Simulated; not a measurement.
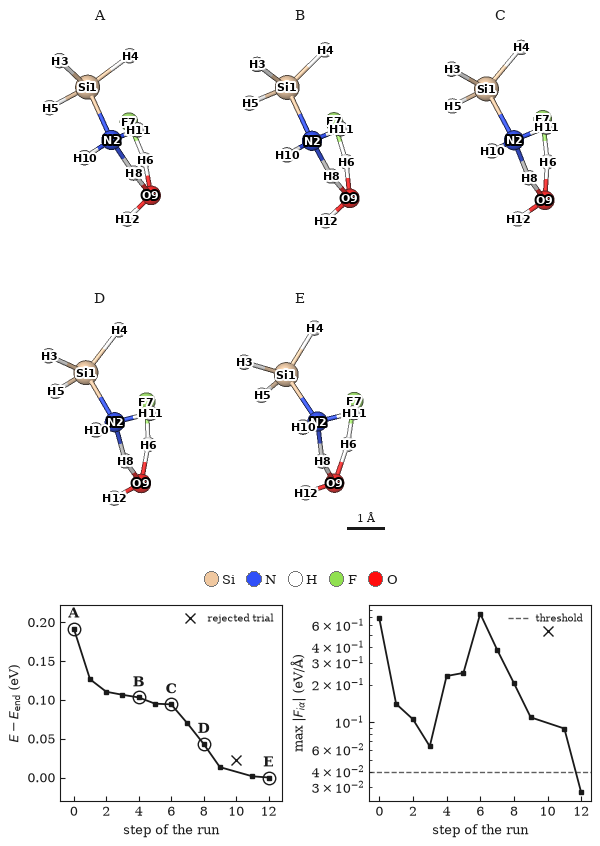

Frames of a constrained relaxation of SiNH$_{8}$OF, marked on the history of the run. Style: ball-and-stick. Shown from a free direction.

The reaction that was planned forms Si1–F7, H6–O9, N2–H8 and breaks Si1–N2, H6–F7, H8–O9 (atoms numbered from 1 in input order).

Method: RKS PBE0-D4/def2-SVP. (held fixed: the distance between atoms 1 (Si) and 7 (F), the distance between atoms 6 (H) and 9 (O), the distance between atoms 2 (N) and 8 (H), the distance between atoms 1 (Si) and 2 (N), the distance between atoms 6 (H) and 7 (F), the distance between atoms 8 (H) and 9 (O), counting from 1; force threshold 0.04 eV/Å; at most 150 steps)

> What happens along the run?

The atom that moves furthest after the best rigid fit is F7 (0.88 Å). Largest moves by element: F 0.88 Å, H 0.77 Å, O 0.47 Å, N 0.17 Å, Si 0.13 Å. Some distances before and after: Si1–H5 1.453 → 1.487 Å, Si1–H4 1.448 → 1.482 Å, Si1–H3 1.488 → 1.509 Å, N2–H10 1.011 → 1.019 Å. Among the angles between lasting bonds that change: H4–Si1–H5 131.7° → 117.6°, N2–Si1–H4 106.3° → 114.5°, N2–Si1–H5 104.5° → 112.5°. Among other motions, groups turn about Si1–N2 by about 50°. After 11 accepted moves (12 points after the start) the energy has fallen by 0.192 eV. The largest force component left free by the constraints goes from 0.68 to 0.027 eV/Å. The line search rejected the trial step at point 10 of the run, counted from 0. Cost: 18 s on 4 threads of Arm Neoverse V2, on a shared host. From step 0 to 4: H4 moves most (0.20 Å), energy −0.089 eV. From step 4 to 6: F7 moves most (0.28 Å), energy −0.009 eV. From step 6 to 8: H11 moves most (0.21 Å), energy −0.051 eV. From step 8 to 12: F7 moves most (0.29 Å), energy −0.043 eV.
